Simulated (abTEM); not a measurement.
# How RbCaH₃ diffracts electrons along [001]

RbCaH₃ (space group Pm3̄m, No. 221); a = 4.536 Å. A parallel beam of 200 keV electrons enters along [001]; the intensities behind ever thicker crystals come from a multislice simulation (abTEM) with the atoms at rest. Each diffracted beam stands for itself alone; its equivalents by symmetry are as strong.

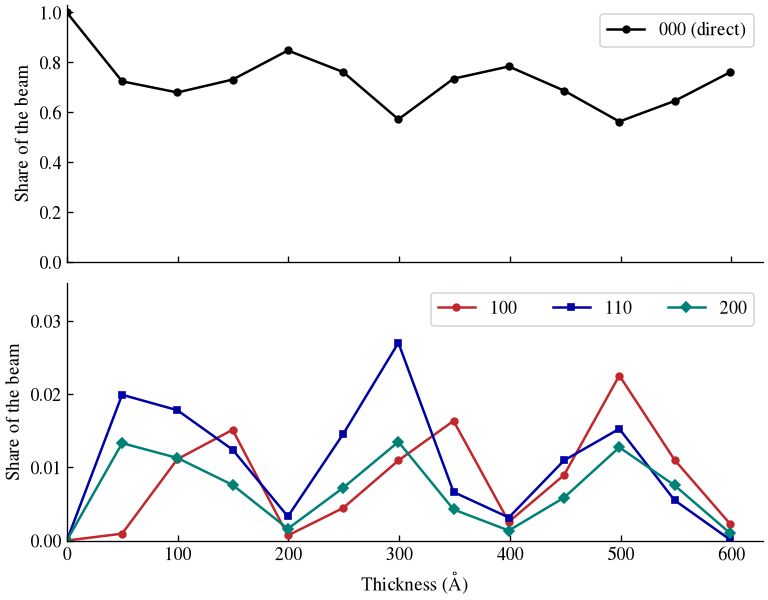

The direct beam falls to 68 % near 100 Å and is back at 85 % near 200 Å. Electrons scatter so strongly that those in the diffracted beams are scattered back again; in thick crystals intensity swings to and fro between the beams. The strongest diffracted beam, 110, reaches 2.7 % at 299 Å. The potential includes the change by bonding. With free atoms instead, the largest difference among the thicknesses shown is on 000 at 549 Å: 76.6 instead of 64.5 %. The points lie 50 Å apart, so quicker swings would not show. Whether RbCaH₃ takes this structure at room conditions isn't tested here.

The run (abTEM, diffraction pattern, RbCaH3) took 15 s on 1 thread of Arm Neoverse V1, shared host.
